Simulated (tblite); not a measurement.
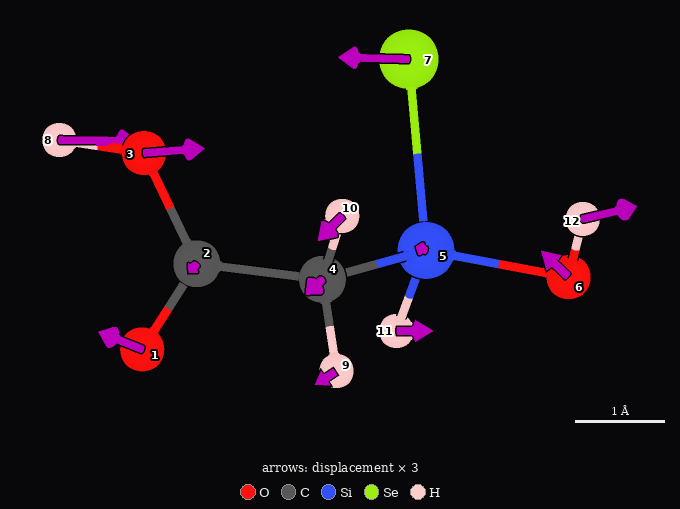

A relaxation of C₂H₅O₃SeSi (multiplicity 2). The starting structure is drawn; purple arrows show the displacements, magnified 3 times. The two geometries are superimposed by the best rigid fit.

A ball-and-stick model, seen at a tilt.

Theory: tblite, GFN2-xTB geometry optimisation, gas phase. 

> Describe the change and its energy.

The energy falls by 15.5 kcal/mol in 72 geometry steps. H8 moves most after the best rigid fit: 0.36 Å. Largest moves by element: H 0.36 Å, Se 0.32 Å, O 0.28 Å, C 0.12 Å, Si 0.06 Å. Some distances before and after: Si5–O6 1.711 → 1.619 Å, C4–Si5 1.859 → 1.919 Å, O3–H8 1.017 → 0.969 Å, O1–C2 1.248 → 1.202 Å. Among the angles between lasting bonds that change: Si5–O6–H12 104.4° → 124.4°, C2–O3–H8 120.3° → 110.8°, O3–C2–C4 119.0° → 111.3°. Cost: 0.48 s on 1 thread of Arm Neoverse V1, with other jobs on the host.
